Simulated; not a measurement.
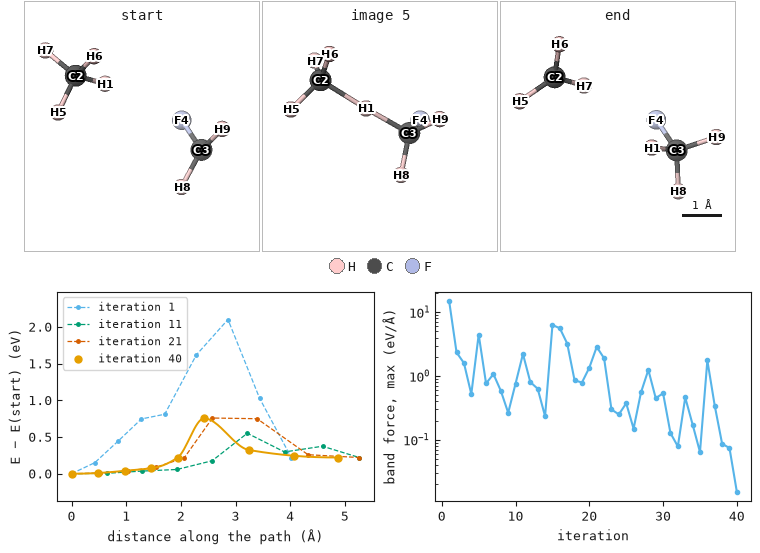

A search for the minimum-energy path of C2H6F (multiplicity 2), made up of CH$_{4}$ and CH2F by the nudged elastic band. Images are numbered from 0 (start) to 8 (end). The plot follows the band through its iterations. Style: ball-and-stick. Shown from a free direction.

These are results of an electronic-structure code, UKS B3LYP-D4/def2-SVP, not measurements. Set-up: 7 movable images; climbing image; force threshold 0.05 eV/Å; iteration limit 60; starting path through a guess of the saddle point.

> Judge this run.

The result is final at these settings. The band converged in 40 iterations. The largest component of the band force went from 15 to 0.015 eV/Å. The climbing image converged on the top of the path. Its vibrational analysis gives one imaginary mode (1575i cm⁻¹), as a transition state must have. The first iteration put the highest image at 2.10 eV. The energy climbs by 0.75 eV to image 5 and then falls by 0.53 eV, so the end point sits at +0.22 eV.

Limits of the set-up: the start holds two separate molecules, 2.4 Å apart at their closest, whose relative position is a soft coordinate.

Wall-clock times: B3LYP-D4/def2-SVP vibrational analysis, 21 s; B3LYP-D4/def2-SVP path search (9 atoms), 2.7 min. They ran on 2 threads of AMD EPYC 9R45 (Zen 5). Each time covers all that its run computed. The hosts were shared, and the program was a development build.
